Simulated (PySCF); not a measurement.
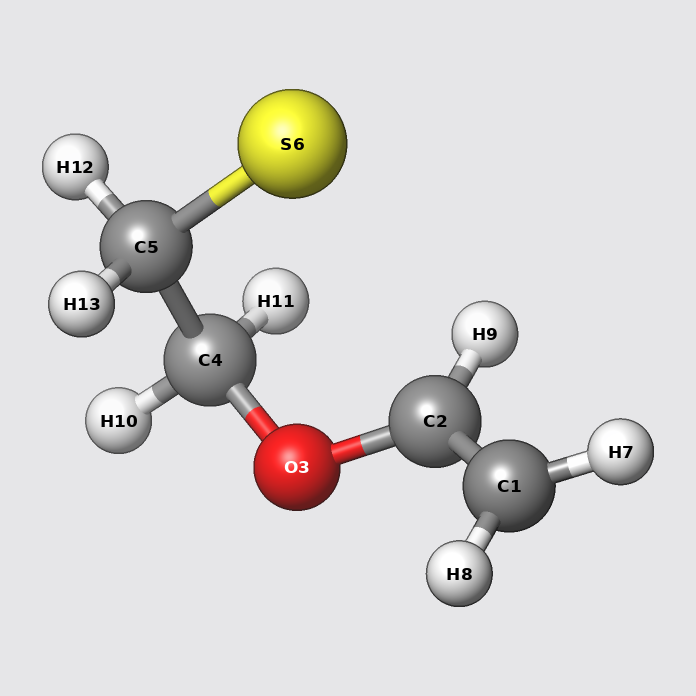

The species is neutral and a spin doublet. The computed structure is the end point of a GFN2-xTB optimisation. No frequency run is at hand to confirm it as a minimum. Properties computed with UKS B3LYP, pcH-1 on C H O S, non-relativistic (PySCF 2.14.0).

Give the isotropic hyperfine couplings (Fermi-contact term alone) of C1, C2, O3, C4, C5, S6, H7, H8, H9, H10, H11, H12, H13.

```csv
atom,isotope,a_iso (MHz)
C1,13C,16.2
C2,13C,−1.3
O3,17O,0.1
C4,13C,11.0
C5,13C,−15.3
S6,33S,18.6
H7,1H,−12.2
H8,1H,−11.7
H9,1H,11.9
H10,1H,2.3
H11,1H,−2.2
H12,1H,92.1
H13,1H,5.1
```

The run warned: orbitally degenerate or nearly so: second-order g, spin-orbit hyperfine and D do not apply.

Run time: the PySCF run behind this (13 atoms in its input) needed 50 s (wall time) on one thread of Arm Neoverse V1, with a peak memory of 0.88 GiB. The host was shared with other jobs.
